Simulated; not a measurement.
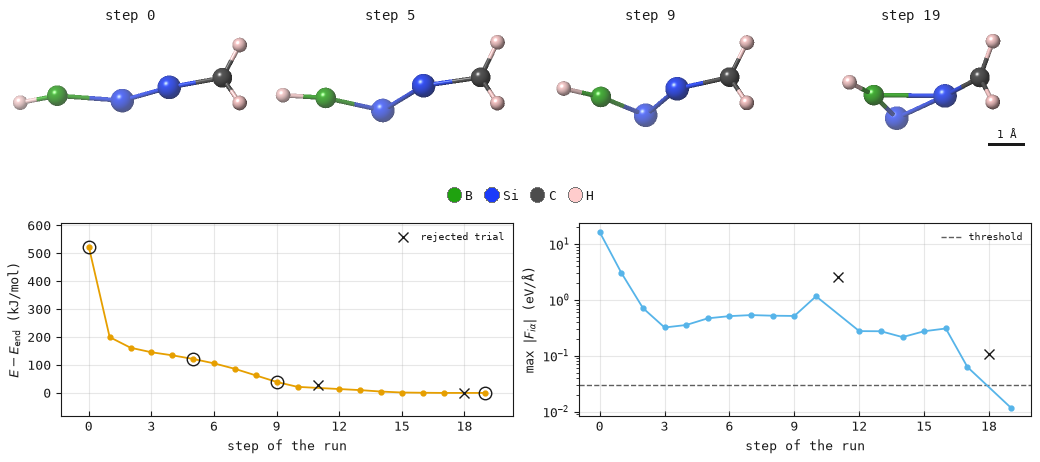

Frames of a relaxation of CH$_{3}$BSi$_{2}$, marked on the history of the run. A ball-and-stick model, seen at a tilt.



These are results of RKS PBE-D4/def2-SVP, not measurements. Settings: force threshold 0.03 eV/Å; at most 250 steps.

What happens along the run?

Answer. The largest move after the best rigid fit is that of an H atom, 2.12 Å. Largest moves by element: H 2.12 Å, Si 1.38 Å, B 1.05 Å, C 0.64 Å. Near-neighbour distances that change, for instance: B–Si 3.264 → 2.034 Å, Si–Si 1.688 → 2.212 Å, C–Si 1.688 → 1.743 Å, C–H 1.060 → 1.104 Å. Among the angles between lasting bonds that change: B–Si–Si 131.3° → 58.7°, Si–B–H 141.2° → 165.1°, Si–Si–C 168.6° → 176.3°. After 17 accepted moves (19 points after the start) the energy has fallen by 523.9 kJ/mol. The largest force component goes from 16 to 0.012 eV/Å. The line search rejected the trial steps at points 11, 18 of the run, counted from 0. From step 0 to 5: a Si atom moves most (0.74 Å), energy −402.3 kJ/mol. From step 5 to 9: an H atom moves most (0.78 Å), energy −82.3 kJ/mol. From step 9 to 19: an H atom moves most (0.87 Å), energy −39.4 kJ/mol.

| step | E − E(0), kJ/mol | largest force component, eV/Å | note |
| --- | --- | --- | --- |
| 0 | 0.00 | 16.4719 |  |
| 1 | -323.95 | 3.0697 |  |
| 2 | -361.99 | 0.7147 |  |
| 3 | -378.24 | 0.3209 |  |
| 4 | -389.14 | 0.3559 |  |
| 5 | -402.26 | 0.4688 |  |
| 6 | -417.94 | 0.5131 |  |
| 7 | -437.64 | 0.5358 |  |
| 8 | -461.06 | 0.5222 |  |
| 9 | -484.59 | 0.5168 |  |
| 10 | -502.18 | 1.1638 |  |
| 11 | -495.47 | 2.5397 | rejected |
| 12 | -510.00 | 0.2764 |  |
| 13 | -513.83 | 0.2749 |  |
| 14 | -518.99 | 0.2158 |  |
| 15 | -522.41 | 0.2750 |  |
| 16 | -523.29 | 0.3079 |  |
| 17 | -523.90 | 0.0627 |  |
| 18 | -523.79 | 0.1096 | rejected |
| 19 | -523.95 | 0.0118 |  |

The run behind this (7 atoms in its input) took 41 s on 2 threads of Arm Neoverse N1. Command: `dft run in.yaml --threads 2 --pin off --events-out ev --progress --plain --max-ram 4352MiB`. The host was shared, and the program was a development build.
